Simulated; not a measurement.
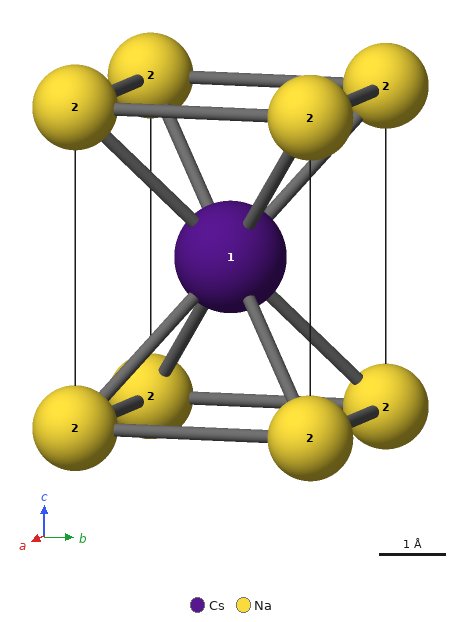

Figure 1. The structure (ball-and-stick view of the cell of the calculation, seen slightly off an axis; atoms are numbered from 1 in the order of the input). Near neighbours in the crystal (not all of them lie inside the picture): Cs has 4 Cs at 3.75 Å and 8 Na at 3.62 Å; Na has 8 Cs at 3.62 Å and 4 Na at 3.75 Å.

# Run report: CsNa, single-point calculation

The run: single-point calculation of CsNa (2 atoms in the cell). Method and program: DFT PBE, scalar-relativistic, plane waves, PAW, no spin polarisation.

The structure was made by swapping elements on the sites of another compound; it need not be a known phase. It belongs to a series of runs on one base structure; here: CuAu (L1_0) type (P4/mmm, No. 123). Figures and captions count atoms from 1; the log counts them from 0 in places.

**The input**
```yaml
crystal:
  lattice:
    - [3.7524816162, 0.0, 0.0]
    - [0.0, 3.7524816162, 0.0]
    - [0.0, 0.0, 4.9184312612]
  atoms:
    - { symbol: Cs, position: [0.5, 0.5, 0.5] }
    - { symbol: Na, position: [0.0, 0.0, 0.0] }
basis:
  ecutwfc: 420
kpoints:
  mp_grid: { grid: [6, 6, 4] }
hamiltonian:
  xc: pbe
scf:
  occupations: { method: gaussian, width: 0.1 }
  lower_state_search: "off"
output:
  forces: true
  stress: true
  eigenvalues: true
```

Run as:
```bash
dft run input.yaml --threads 1 --pin off --max-ram 2560MiB --backend cpu --events-out ev --progress --plain --runs-dir out
```

**Output**
```
Engine: dft, aarch64-unknown-linux-gnu
Pseudopotentials: kind: paw
Pseudopotential: Cs, paw, valence charge 9, recommended cutoff 420 eV (normal), Cs.paw
Pseudopotential: Na, paw, valence charge 9, recommended cutoff 420 eV (normal), Na.paw
Functional definition: PBE
  parameter kappa = 0.804
  parameter beta = 0.06672455060314922
  exchange = pbe_x(kappa = kappa, mu = beta*pi^2/3)
  correlation = pbe_c(beta = beta)
Crystal: 2 atoms, lattice volume = 69.257 Å³
Basis set: ecut = 420 eV, 1353 PW (Γ), exchange–correlation on 54×54×72 points (8 copies of the dense FFT grid, shifted against one another)
Bands: 13, of which v1, the nominal top of the filled ones, is band 9 counted from 1 (8 counted from 0)
Symmetry: 16 space group operations
Space group: P4/mmm (ITA 123), of the structure as read, at distance tolerance 4.1e-5 Å
k-points: 30 of 144
Non-local potential: Cs, projectors of the file, l = 0: 3, l = 1: 2, l = 2: 2, l = 3: 2
Non-local potential: Na, projectors of the file, l = 0: 3, l = 1: 2, l = 2: 1
PAW form: soft (Blöchl's): semilocal exchange-correlation on the pseudo side does not see the compensation charge
PAW one-centre angular grid: Cs, 194 points (default); XC on 64 Gauss nodes
PAW one-centre angular grid: Na, 110 points (default); XC on 64 Gauss nodes
Initial density: superposition of atomic densities (neutral atoms: chi_scale 0, normalization atom), corrected by the library's trained network
Initial wavefunctions: pseudopotential atomic-orbital guess
Functional: x = pbe(κ = 0.804, μ = 0.2195149727645171), c = pbe(β = 0.06672455060314922)
SCF iter   1: F=—  HF=-7156.163867 eV  |F-HF|=—  |Δ(HF+E_count)|=         —  Δρ=2.64e-3  dr2=1.17e-2  ethr=1.77e-3  ⟨swp⟩=5.7  Hψ=2309  notcnv=0
preconditioner: auto → Kerker (q_TF=auto, 2.180 Å⁻¹)  [metal: Δε(μ)=0.085 eV  Ē_g=10.345 eV  σ=0.100 eV  W_gap=0.44  n_scr=14 (ndim 8)  ℏωp=12.6 eV  f_vac=0.000  D(μ)=0.78/eV (n_scr^D=2)]
SCF iter   2: F=—  HF=-7156.163422 eV  |F-HF|=—  |Δ(HF+E_count)|=   4.45e-4  Δρ=1.82e-3  dr2=6.18e-3  ethr=6.47e-5  ⟨swp⟩=1.0  Hψ=631  notcnv=0
SCF iter   3: F=—  HF=-7156.162717 eV  |F-HF|=—  |Δ(HF+E_count)|=   7.05e-4  Δρ=5.79e-4  dr2=6.62e-4  ethr=3.43e-5  ⟨swp⟩=1.7  Hψ=410  notcnv=0
SCF iter   4: F=—  HF=-7156.162530 eV  |F-HF|=—  |Δ(HF+E_count)|=   1.88e-4  Δρ=2.00e-4  dr2=2.37e-5  ethr=3.68e-6  ⟨swp⟩=2.8  Hψ=579  notcnv=0
SCF iter   5: F=—  HF=-7156.162507 eV  |F-HF|=—  |Δ(HF+E_count)|=   2.23e-5  Δρ=7.08e-5  dr2=5.36e-6  ethr=1.31e-7  ⟨swp⟩=2.4  Hψ=660  notcnv=0
SCF iter   6: F=—  HF=-7156.162507 eV  |F-HF|=—  |Δ(HF+E_count)|=   2.49e-8  Δρ=2.40e-5  dr2=9.08e-7  ethr=2.98e-8  ⟨swp⟩=2.0  Hψ=628  notcnv=0
SCF iter   7: F=-7156.162507 eV  HF=-7156.162507 eV  |F-HF|=3.05e-8  |Δ(HF+E_count)|=   4.58e-8  Δρ=7.40e-6  dr2=8.76e-8  ethr=5.56e-10  ⟨swp⟩=3.1  Hψ=1505  notcnv=0
SCF 1 converged in 7 iterations: F = -7156.162507 eV  dr2 = 8.76e-8
  greatest PAW one-centre occupation: 1.000 electrons in one spin orbital (limit 2), on the Na atom at site 1 (counted from 0), in its partial waves of l = 0
SCF converged after 7 iterations
Free energy (F): -7156.162507 eV
Harris-Foulkes:  -7156.162507 eV  (|F-HF|=3.05e-8)
Internal energy: -7156.158304 eV  (E = F + TS)
E sigma→0 (E₀):  -7156.160406 eV
Entropy (-TS):   -0.004203 eV (-2.102 meV/atom)
Fermi energy:    6.717837 eV
--- Per-component energies (eV) ---
  E_band       = -242.366607
  E_kinetic    = 266.564522
  E_local      = -1565.768945  (includes V_loc(G=0)·N_el)
  E_nonlocal   = 146.142634
  E_hartree    = 574.773739
  E_xc         = -214.318844
  E_vxc        = -178.101610  (∫ρ·V_xc dr)
  E_paw        = -5330.054517  (= ΣΔE_a)
  E_vpaw       = -60.753585  (= ΣTr[D̂ρ^β])
  E_aug_tail   = -0.000030  (compensation charges beyond the density's cutoff)
  E_ewald      = -1033.496862
  E_smearing   = -0.004203  (= −TS)
  E_closure    = -0.000000  (closes the sum)
  Σ components = -7156.162507   (vs F -7156.162507, Δ=0.00e0)
--- Forces (eV/Å), atoms counted from 1 ---
  atom   1  Cs     0.00000000     0.00000000     0.00000000
  atom   2  Na     0.00000000     0.00000000     0.00000000
  max |Σ_I F_I| component: 7.89e-31 eV/Å
--- Stress (GPa, compression-positive) ---
        6.675621       0.000000       0.000000
        0.000000       6.675621       0.000000
        0.000000       0.000000       8.291284
  P = ⅓ Tr σ = 7.2142 GPa (72.142 kbar)
--- Band table (eV; the first three rows and the last of 30) ---
  k-point 0: bands = ["-46.0524", "-18.0175", "-17.9682", "-17.9682", "-16.7481", "-3.5549", "-2.8204", "-2.8204", "4.0365", "7.2798", "7.9919", "11.0569", "12.5387"]
  k-point 1: bands = ["-46.0524", "-18.0225", "-17.9682", "-17.9682", "-16.7366", "-3.7231", "-2.8142", "-2.8142", "4.7572", "7.2021", "8.1360", "10.7939", "11.7795"]
  k-point 2: bands = ["-46.0524", "-18.0274", "-17.9681", "-17.9681", "-16.7250", "-3.8785", "-2.8081", "-2.8081", "6.0789", "6.4138", "8.3048", "11.1579", "11.3334"]
  k-point 29: bands = ["-46.0511", "-18.0138", "-17.9862", "-17.9862", "-16.3623", "-4.1821", "-4.1821", "-3.2618", "6.2075", "7.2192", "7.2192", "10.0734", "11.6443"]
```

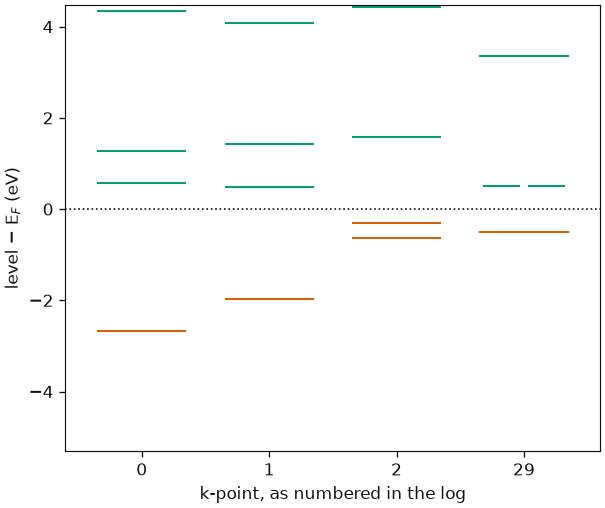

Figure 2. Kohn–Sham levels near the Fermi level (dotted) at the few k-points that the log prints; levels within 0.02 eV of each other stand side by side. The system is metallic on the full mesh.

**Key numbers**

```json
{"quantity": "outcome", "value": "converged"}
{"quantity": "space group (tolerance 0.01 Å)", "value": "P4/mmm (123)"}
{"quantity": "electrons treated", "value": "18"}
{"quantity": "free energy", "value": "−7156.1625 eV"}
{"quantity": "Fermi energy", "value": "6.718 eV"}
{"quantity": "gap on the k-point mesh", "value": "none (metallic)"}
{"quantity": "pressure", "value": "7.21 GPa"}
{"quantity": "largest force (length of the vector)", "value": "under 0.001 eV/Å"}
{"quantity": "hardware", "value": "1 thread of Arm Neoverse V2, 112 GiB of memory available, shared host"}
{"quantity": "wall time", "value": "1.9 s"}
{"quantity": "peak memory", "value": "0.31 GiB"}
```

The cell is under a pressure of 7.2 GPa at this level, so it is not at its equilibrium volume.
